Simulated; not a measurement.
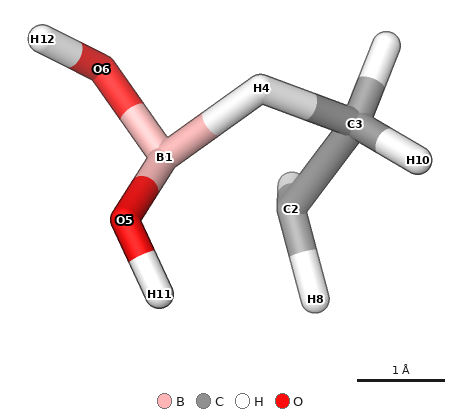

This is the input geometry for a constrained relaxation of C₂H₇BO₂. A stick model, seen at a tilt.

The reaction that was planned forms B1–H4 and breaks B1–C2, C3–H4 (atoms numbered from 1 in input order).

Method: RKS PBE0-D4/def2-SVP.

Input file:
```yaml
crystal:
  periodic: [false, false, false]
  atoms:
    - {symbol: B, position_ang: [-0.674200, -0.348400, 0.497400]}
    - {symbol: C, position_ang: [1.057500, -0.504500, -0.116000]}
    - {symbol: C, position_ang: [0.659400, 0.700700, -0.956000]}
    - {symbol: H, position_ang: [-0.623600, 0.842400, -0.457500]}
    - {symbol: O, position_ang: [-0.937100, 0.326800, 1.665300]}
    - {symbol: O, position_ang: [-1.612000, -1.113600, -0.126000]}
    - {symbol: H, position_ang: [1.273900, -1.394200, -0.687200]}
    - {symbol: H, position_ang: [1.833500, -0.299300, 0.610500]}
    - {symbol: H, position_ang: [0.529400, 0.508700, -2.009800]}
    - {symbol: H, position_ang: [1.178200, 1.626700, -0.754000]}
    - {symbol: H, position_ang: [-0.175500, 0.581400, 2.181100]}
    - {symbol: H, position_ang: [-2.509400, -0.926600, 0.152200]}
basis:
  gaussian: {orbitals: def2-SVP}
hamiltonian: {xc: pbe0, dispersion: d4}
relax: {f_tol: 0.08, max_steps: 120, escape_saddle: false, constraints: [{distance: [0, 3]}, {distance: [0, 1]}, {distance: [2, 3]}]}
```

> What does the optimiser find from here?

The atom that moves furthest after the best rigid fit is O6 (0.075 Å). Largest moves by element: O 0.075 Å, H 0.072 Å, C 0.060 Å, B 0.051 Å. Among the contacts that change: C2–H7 1.079 → 1.095 Å, C2–H8 1.083 → 1.096 Å, B1–O6 1.361 → 1.372 Å, C2–C3 1.522 → 1.512 Å. Bond angles that change, for instance: C2–C3–H4 97.2° → 103.8°, H4–C3–H10 106.9° → 101.8°, B1–O5–H11 116.0° → 111.3°. The optimiser took 6 steps. The run took roughly 40 core-seconds on a shared host.

Final geometry:

```xyz
12

B    -0.6478   -0.3184    0.4650
C     1.0966   -0.5227   -0.0962
C     0.6366    0.6604   -0.9172
H    -0.6552    0.8851   -0.4752
O    -0.9545    0.3497    1.6347
O    -1.5905   -1.0742   -0.1855
H     1.2856   -1.4382   -0.6656
H     1.8839   -0.3026    0.6342
H     0.4652    0.4870   -1.9876
H     1.1087    1.6358   -0.7356
H    -0.1655    0.5316    2.1498
H    -2.4630   -0.8932    0.1792
```

The end point in the same view:

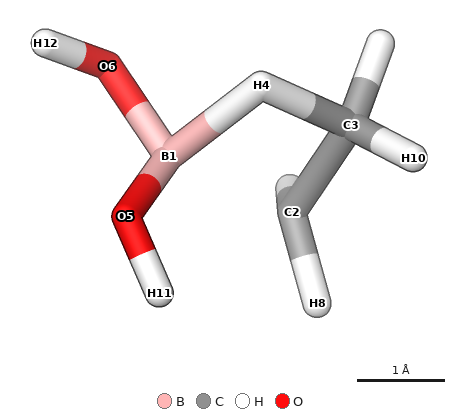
